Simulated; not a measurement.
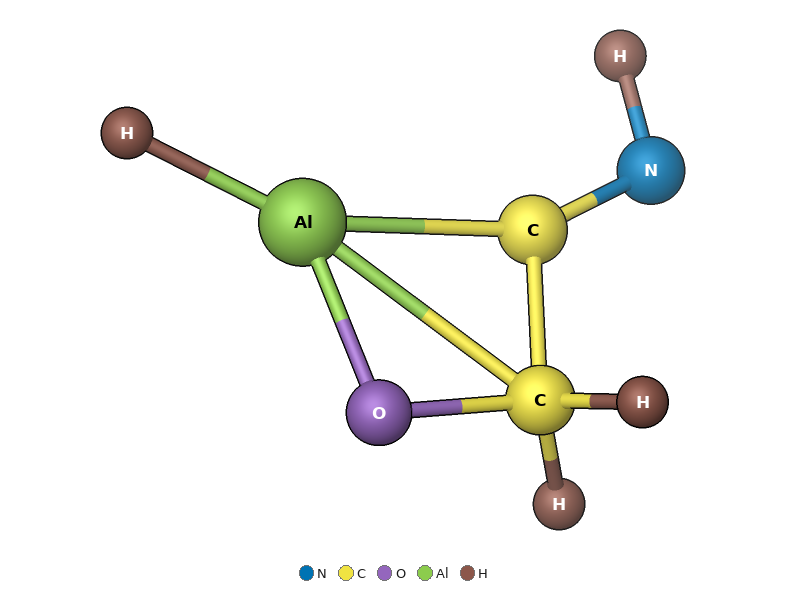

The structure as it stands in the input.

Input file:

```yaml
crystal:
  periodic: [false, false, false]
  atoms:
    - {symbol: N, position_ang: [0.466228, 0.933925, -1.624982]}
    - {symbol: C, position_ang: [0.094069, 0.420160, -0.537853]}
    - {symbol: C, position_ang: [0.567501, -0.943087, -0.027336]}
    - {symbol: O, position_ang: [-0.116017, -1.092666, 1.223137]}
    - {symbol: Al, position_ang: [-0.946640, 0.414212, 1.158238]}
    - {symbol: H, position_ang: [0.034770, 1.844529, -1.778965]}
    - {symbol: H, position_ang: [0.291119, -1.744329, -0.721878]}
    - {symbol: H, position_ang: [1.653648, -0.957077, 0.117085]}
    - {symbol: H, position_ang: [-1.956278, 1.078134, 2.175557]}
basis:
  gaussian: {orbitals: "6-31G*"}
magnetization: {spin_polarized: true, initial_magnetization: 0}
hamiltonian: {xc: {name: r2SCAN}}
md: {timestep: 1 fs, n_steps: 20, ensemble: nvt_langevin, temperature: 500, initial_velocities: maxwell_boltzmann, friction: 0.01, seed: 362}
```

Command:

```sh
dft run in.yaml --threads 2 --pin off --events-out ev --progress --plain --max-ram 4352MiB
```

Result (its end):

```
mean field -12267.66490133 eV, -450.8283698019 hartree, gradient 2.5e-5 eV, S^2 0.000000; 1 other end points of the search recorded, 0 dependent functions left out
the calculation of the forces begins
reference -12267.66491698 eV, -450.8283703772 hartree; 22, 22 occupied and 65, 65 virtual orbitals, 1021 factors
md step    20: t =    20.00 fs  T =   235.5 K  F+E_penalty+E_count = -12267.66490133 eV  E_kin = 0.273963 eV  (37 SCF iters)
Total energy: -12267.66491698 eV, -450.8283703772 hartree
Atom 0 at     0.439914     0.863984    -1.708632 Å, force     1.131697    -1.683456    -0.458941 eV/Å
Atom 1 at     0.206628     0.395013    -0.571971 Å, force    -1.093840    -0.379522     1.033872 eV/Å
Atom 2 at     0.549730    -1.012565    -0.000043 Å, force     0.495587    -0.957608    -0.105868 eV/Å
Atom 3 at    -0.119207    -1.098640     1.249122 Å, force    -0.244438     0.801957     0.261638 eV/Å
Atom 4 at    -0.916282     0.464361     1.171345 Å, force     0.478609    -0.899842    -0.088645 eV/Å
Atom 5 at     0.070940     1.766559    -1.863393 Å, force    -0.607229     1.500938    -0.084322 eV/Å
Atom 6 at     0.208008    -1.911924    -0.555525 Å, force     0.046158     0.725804    -0.667316 eV/Å
Atom 7 at     1.630032    -1.162005     0.149736 Å, force     0.191914     0.310941    -0.115774 eV/Å
Atom 8 at    -2.081660     0.531870     2.210780 Å, force    -0.398458     0.580787     0.225355 eV/Å
Dipole moment:    -0.149204     0.504817    -0.026195 e Å
```

Self-consistency was reached.

Time and hardware: the calculation behind this (9 atoms in its input) needed 2 min on 2 threads of Arm Neoverse V2. The host was shared with other jobs. The program was a development build.
